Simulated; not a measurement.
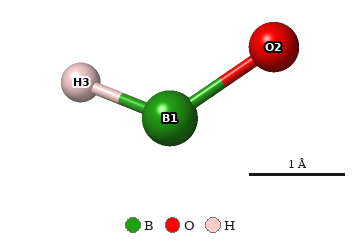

**Figure 1.** The structure as given in the input (ball-and-stick view, seen at a tilt; atoms are numbered from 1 in the order of the input). Bond lengths as drawn: B–H 1.20 Å and B–O 1.33 Å.

Run report: BHO, geometry relaxation

- system: BHO
- method: B3LYP/def2-SVP, RKS

Figures and captions count atoms from 1; the log counts them from 0 in places.

What the program printed
```
The last accepted step is kept in runs//last_step.txt (removed where the run ends without a failure and the disk answers)
Functional definition: B3LYP
  name "B3LYP"
  parameter a0 = 0.2
  parameter ax = 0.72
  parameter ac = 0.81
  exchange = (1 - a0 - ax)*slater_x + ax*b88_x + a0*exact_x
  correlation = (1 - ac)*vwn_rpa_c + ac*lyp_c
358 factors; integrals over basis functions are off by at most 4.4e-4 eV
mean field evaluation 1: about -2730.7766 eV, gradient 5.4e1 eV
mean field evaluation 2: about -2668.3305 eV, gradient 1.6e2 eV
mean field evaluation 4: about -2736.8085 eV, gradient 3.0e0 eV
mean field evaluation 8: about -2736.8341 eV, gradient 1.3e-1 eV
mean field -2736.83415141 eV, -100.5767999714 hartree, gradient 3.9e-5 eV, S^2 0.000000; 0 other end points of the search recorded, 0 dependent functions left out
the calculation of the forces begins
reference -2736.83430916 eV, -100.5768057685 hartree; 7, 7 occupied and 26, 26 virtual orbitals, 358 factors
relax step   1: F+E_penalty+E_count = -2736.83415141 eV  Δ(F+E_penalty+E_count) = +0.000e0 eV  max|allowed force component| = 6.741e0 eV/Å  Δτ_max = 0.0000 Å  (24 SCF iters, accepted)
these checks for a lower state are left out or cut short: starts, cluster_reference, orbital_swaps, neighbouring_geometries, increment
358 factors; integrals over basis functions are off by at most 3.4e-4 eV
mean field evaluation 16: about -2737.4647 eV, gradient 1.2e1 eV
mean field -2737.92610972 eV, -100.6169286993 hartree, gradient 6.6e-5 eV, S^2 0.000000; 0 other end points of the search recorded, 0 dependent functions left out
the calculation of the forces begins
reference -2737.92626920 eV, -100.6169345600 hartree; 7, 7 occupied and 26, 26 virtual orbitals, 358 factors
relax step   2: F+E_penalty+E_count = -2737.92610972 eV  Δ(F+E_penalty+E_count) = -1.092e0 eV  max|allowed force component| = 2.923e0 eV/Å  Δτ_max = 0.1496 Å  (27 SCF iters, accepted)
these checks for a lower state are left out or cut short: starts, cluster_reference, orbital_swaps, neighbouring_geometries, increment
358 factors; integrals over basis functions are off by at most 1.9e-4 eV
mean field -2738.43176610 eV, -100.6355112283 hartree, gradient 7.6e-5 eV, S^2 0.000000; 0 other end points of the search recorded, 0 dependent functions left out
the calculation of the forces begins
reference -2738.43192890 eV, -100.6355172112 hartree; 7, 7 occupied and 26, 26 virtual orbitals, 358 factors
relax step   3: F+E_penalty+E_count = -2738.43176610 eV  Δ(F+E_penalty+E_count) = -5.057e-1 eV  max|allowed force component| = 1.332e0 eV/Å  Δτ_max = 0.1744 Å  (26 SCF iters, accepted)
these checks for a lower state are left out or cut short: starts, cluster_reference, orbital_swaps, neighbouring_geometries, increment
358 factors; integrals over basis functions are off by at most 1.7e-4 eV
mean field evaluation 32: about -2738.5015 eV, gradient 2.5e-1 eV
mean field -2738.50188733 eV, -100.6380881362 hartree, gradient 1.6e-5 eV, S^2 0.000000; 0 other end points of the search recorded, 0 dependent functions left out
the calculation of the forces begins
reference -2738.50205111 eV, -100.6380941548 hartree; 7, 7 occupied and 26, 26 virtual orbitals, 358 factors
relax step   4: F+E_penalty+E_count = -2738.50188733 eV  Δ(F+E_penalty+E_count) = -7.012e-2 eV  max|allowed force component| = 4.962e-1 eV/Å  Δτ_max = 0.1021 Å  (25 SCF iters, accepted)
these checks for a lower state are left out or cut short: starts, cluster_reference, orbital_swaps, neighbouring_geometries, increment
358 factors; integrals over basis functions are off by at most 1.6e-4 eV
mean field -2738.50500996 eV, -100.6382028908 hartree, gradient 7.4e-5 eV, S^2 0.000000; 0 other end points of the search recorded, 0 dependent functions left out
the calculation of the forces begins
reference -2738.50517372 eV, -100.6382089086 hartree; 7, 7 occupied and 26, 26 virtual orbitals, 358 factors
relax step   5: F+E_penalty+E_count = -2738.50500996 eV  Δ(F+E_penalty+E_count) = -3.123e-3 eV  max|allowed force component| = 1.894e-1 eV/Å  Δτ_max = 0.0083 Å  (23 SCF iters, accepted)
these checks for a lower state are left out or cut short: starts, cluster_reference, orbital_swaps, neighbouring_geometries, increment
358 factors; integrals over basis functions are off by at most 1.6e-4 eV
mean field -2738.50536617 eV, -100.6382159811 hartree, gradient 5.6e-6 eV, S^2 0.000000; 0 other end points of the search recorded, 0 dependent functions left out
the calculation of the forces begins
reference -2738.50552982 eV, -100.6382219950 hartree; 7, 7 occupied and 26, 26 virtual orbitals, 358 factors
relax step   6: F+E_penalty+E_count = -2738.50536617 eV  Δ(F+E_penalty+E_count) = -3.562e-4 eV  max|allowed force component| = 4.425e-2 eV/Å  Δτ_max = 0.0030 Å  (21 SCF iters, accepted)
these checks for a lower state are left out or cut short: starts, cluster_reference, orbital_swaps, neighbouring_geometries, increment
358 factors; integrals over basis functions are off by at most 1.6e-4 eV
mean field -2738.50540027 eV, -100.6382172344 hartree, gradient 3.0e-5 eV, S^2 0.000000; 0 other end points of the search recorded, 0 dependent functions left out
the calculation of the forces begins
reference -2738.50556395 eV, -100.6382232495 hartree; 7, 7 occupied and 26, 26 virtual orbitals, 358 factors
relax step   7: F+E_penalty+E_count = -2738.50540027 eV  Δ(F+E_penalty+E_count) = -3.410e-5 eV  max|allowed force component| = 1.437e-4 eV/Å  Δτ_max = 0.0009 Å  (17 SCF iters, accepted)
358 factors; integrals over basis functions are off by at most 1.6e-4 eV
mean field evaluation 64: about -2738.5051 eV, gradient 3.7e-1 eV
```

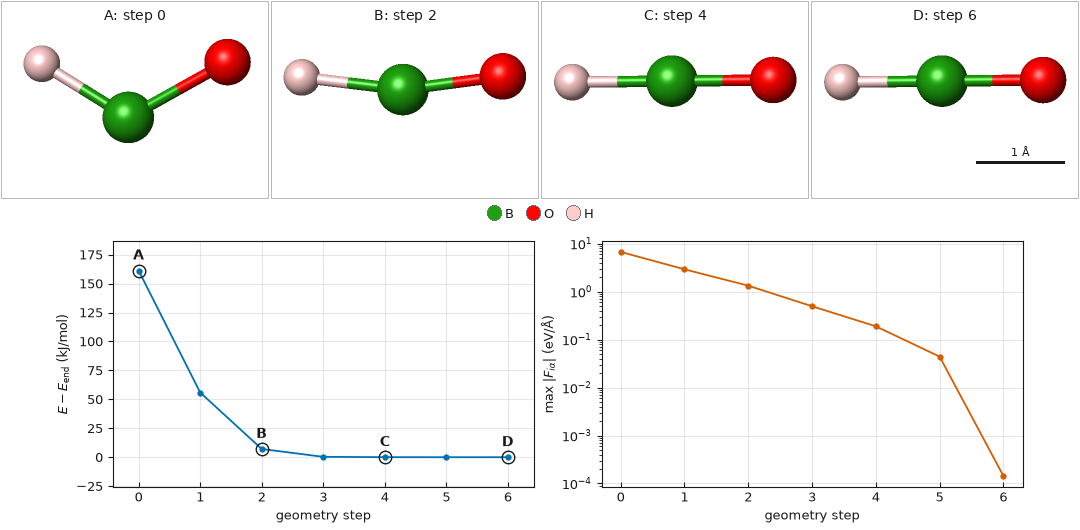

**Figure 2.** Frames of the relaxation (ball-and-stick view, seen at a tilt) above the curves, on which the letters mark them (the first geometry is step 0 here and step 1 in the log).

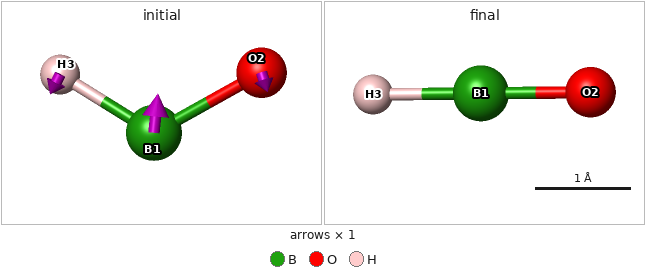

**Figure 3.** Before (left) and after (right) the relaxation, at one scale (ball-and-stick view, seen at a tilt). The pink arrows give the displacements, at true length. After 6 geometry steps the energy has fallen by 161.3 kJ/mol. Largest force component: 6.7 eV/Å at the start, 0.00014 eV/Å at the end. B1 moves most after the best rigid fit: 0.42 Å. Largest moves by element: B 0.42 Å, H 0.24 Å, O 0.22 Å. Among the contacts that change: B1–O2 1.333 → 1.200 Å, B1–H3 1.201 → 1.181 Å. Among the angles that change: O2–B1–H3 121.0° → 180.0°. (Atoms are counted from 1 in the order of the input.)

```
mean field -2738.50540027 eV, -100.6382172344 hartree, gradient 3.0e-5 eV, S^2 0.000000; 1 other end points of the search recorded, 0 dependent functions left out
the calculation of the forces begins
reference -2738.50556395 eV, -100.6382232495 hartree; 7, 7 occupied and 26, 26 virtual orbitals, 358 factors
Total energy: -2738.50556395 eV, -100.6382232495 hartree
Atom 0 at    -0.320277    -0.328984     0.162828 Å, force    -0.000003    -0.000002     0.000001 eV/Å
Atom 1 at     0.327097     0.528003    -0.373433 Å, force    -0.000107    -0.000142     0.000089 eV/Å
Atom 2 at    -0.957421    -1.172419     0.690606 Å, force     0.000109     0.000144    -0.000090 eV/Å
Dipole moment:    -0.274019    -0.362743     0.226986 e Å
```

Trajectory as extended XYZ (Å, eV, eV/Å), 7 frames, from step=1 to step=7
```
3
Properties=species:S:1:pos:R:3:forces:R:3 step=1 energy=-2736.83415
B    -0.0061   -0.4855    0.3883   -1.4322   6.7408  -6.1423
O     0.1197    0.5445   -0.4486    0.7393  -5.7015   5.0560
H    -1.0642   -1.0324    0.5403    0.6929  -1.0393   1.0863
3
Properties=species:S:1:pos:R:3:forces:R:3 step=2 energy=-2737.92611
B    -0.1021   -0.4135    0.2989   -1.4546   2.9232  -2.9095
O     0.2084    0.5519   -0.4287    0.1664  -2.7897   2.4163
H    -1.0569   -1.1117    0.6098    1.2882  -0.1335   0.4932
3
Properties=species:S:1:pos:R:3:forces:R:3 step=3 energy=-2738.43177
B    -0.2358   -0.3508    0.2062   -1.3318  -0.5481   0.0723
O     0.2876    0.5405   -0.3957    0.5878   0.2632  -0.0500
H    -1.0024   -1.1631    0.6695    0.7441   0.2848  -0.0223
3
Properties=species:S:1:pos:R:3:forces:R:3 step=4 energy=-2738.50189
B    -0.3212   -0.3232    0.1576   -0.3260  -0.4962   0.3249
O     0.3305    0.5295   -0.3737    0.1392   0.2135  -0.1401
H    -0.9598   -1.1797    0.6961    0.1868   0.2827  -0.1848
3
Properties=species:S:1:pos:R:3:forces:R:3 step=5 energy=-2738.50501
B    -0.3206   -0.3294    0.1631    0.1297   0.1720  -0.1077
O     0.3283    0.5296   -0.3744   -0.1430  -0.1894   0.1186
H    -0.9583   -1.1736    0.6913    0.0133   0.0175  -0.0109
3
Properties=species:S:1:pos:R:3:forces:R:3 step=6 energy=-2738.50537
B    -0.3203   -0.3291    0.1629   -0.0191  -0.0252   0.0157
O     0.3267    0.5274   -0.3731    0.0335   0.0442  -0.0277
H    -0.9570   -1.1718    0.6902   -0.0144  -0.0191   0.0120
3
Properties=species:S:1:pos:R:3:forces:R:3 step=7 energy=-2738.50540
B    -0.3203   -0.3290    0.1628    0.0000   0.0000   0.0000
O     0.3271    0.5280   -0.3734   -0.0001  -0.0001   0.0001
H    -0.9574   -1.1724    0.6906    0.0001   0.0001  -0.0001
```

This output came from the following input.

Input
```yaml
basis:
  gaussian:
    orbitals: def2-SVP
crystal:
  periodic: [false, false, false]
  atoms:
    - {symbol: B, position_ang: [-0.006100, -0.485500, 0.388300]}
    - {symbol: O, position_ang: [0.119700, 0.544500, -0.448600]}
    - {symbol: H, position_ang: [-1.064200, -1.032400, 0.540300]}
hamiltonian:
  xc: {name: B3LYP}
relax: {}
```

Run as:
```bash
dft run run.yaml --threads 1 --pin off --max-ram 3480MiB --events-out events.jsonl --progress --plain --runs-dir runs
```

Results in brief

```csv
quantity,value
outcome,converged
total energy,−100.638223 hartree
basis functions,33
largest force,0.000 eV/Å
SCF solution under orbital rotations,stable
dipole moment,2.44 D
hardware,"1 thread of Arm Neoverse V1, 112 GiB of memory available, shared host"
wall time,3.9 s
peak memory,0.09 GiB
```
